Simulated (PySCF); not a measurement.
## Electronic structure of C₃H₄O₂ (SMILES O=C/C=C/O) in real space

The calculation's input:

```
{"job": {"kind": "nmr", "xc": "PBE0", "basis": "pcSseg-2", "pop": false}, "charge": 0, "multiplicity": 1}
O     -2.480143     0.917598     0.303039
C     -1.585026     0.144268     0.079756
C     -0.173304     0.497910     0.004630
C      0.772691    -0.417187    -0.210897
O      2.091806    -0.124764    -0.356733
H     -1.785445    -0.933451    -0.084694
H      0.081322     1.540466     0.132587
H      0.515105    -1.466836    -0.349284
H      2.562994    -0.158004     0.481596
```

Command:

```sh
OMP_NUM_THREADS=1 python ens_run.py task.json out
```

Geometry: GFN2-xTB.

Theory: PBE0/pcSseg-2, SCF density, gas phase, non-relativistic (PySCF).

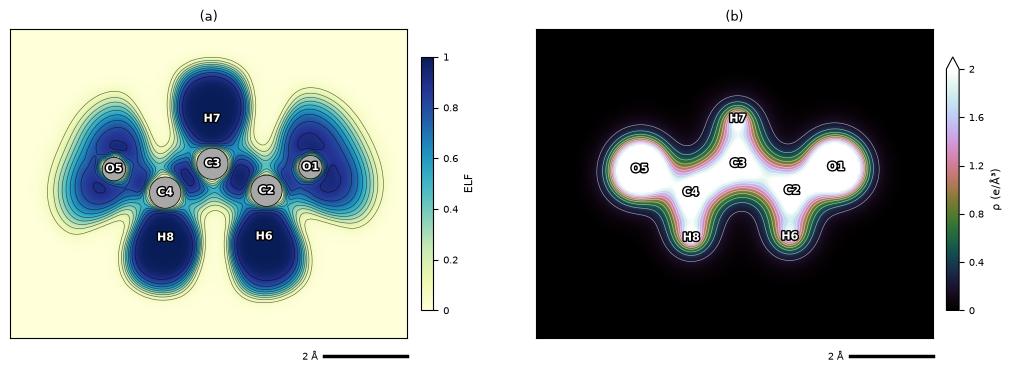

Figure 1. (a) ELF; (b) electron density on the plane of atoms C3, C4 and O5. Grey discs cover the atomic cores in the ELF map.

Question: Read the bonding off the picture.

Answer: The section cuts through O, C and H sites.
C–O (1.20 Å): the density is about 3.4 e/Å³ at the midpoint; the ELF peaks at about 0.85 between the atoms (a short, multiple covalent bond).
C–C (1.33 Å): the density is about 2.4 e/Å³ at the midpoint; the ELF peaks at about 0.95 between the atoms: a multiple bond.
C–O (1.36 Å): the density is about 2.3 e/Å³ at the midpoint, with its minimum of 2 e/Å³ about 0.5 Å from C; the ELF peaks at about 0.90 between the atoms (a polar covalent bond).
C–C (1.46 Å): ρ at the midpoint is about 1.9 e/Å³; the ELF peaks at about 0.95 between the atoms (a covalent bond).
C–H (1.08 Å): ρ at the midpoint is about 2.1 e/Å³; the ELF climbs to about 1 towards the hydrogen, as it does in any bond to H: an ordinary covalent bond to hydrogen.
The ELF also peaks beside O5 and O1, away from the bonds: lone-pair regions.

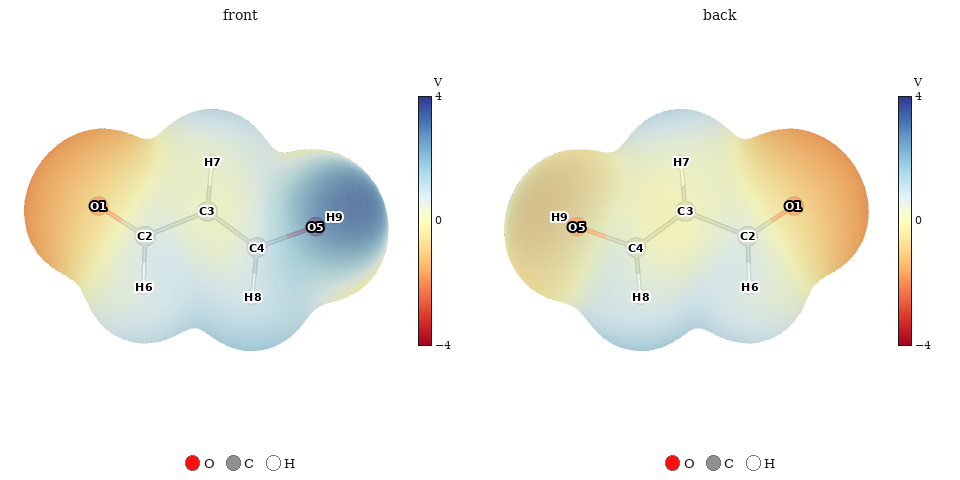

Figure 2. The molecular electrostatic potential painted on the density surface at 0.002 e/bohr³, seen from the front and from behind; red is negative and blue positive.

Question: Describe the electrostatic potential map.

Answer: The most negative region (about −1.7 V, or −39 kcal/mol for a unit charge) lies over O1, the most positive (about +3.3 V, or +76 kcal/mol for a unit charge) over H9. O1 is a likely acceptor of a hydrogen bond.

Cost: the PBE0/pcSseg-2 NMR shielding run behind this (9 atoms in its input) took 22 s of wall time on one thread of Intel Xeon at 2.6 GHz, with a peak memory of 0.86 GiB. The host was shared with other jobs, which can slow a run.
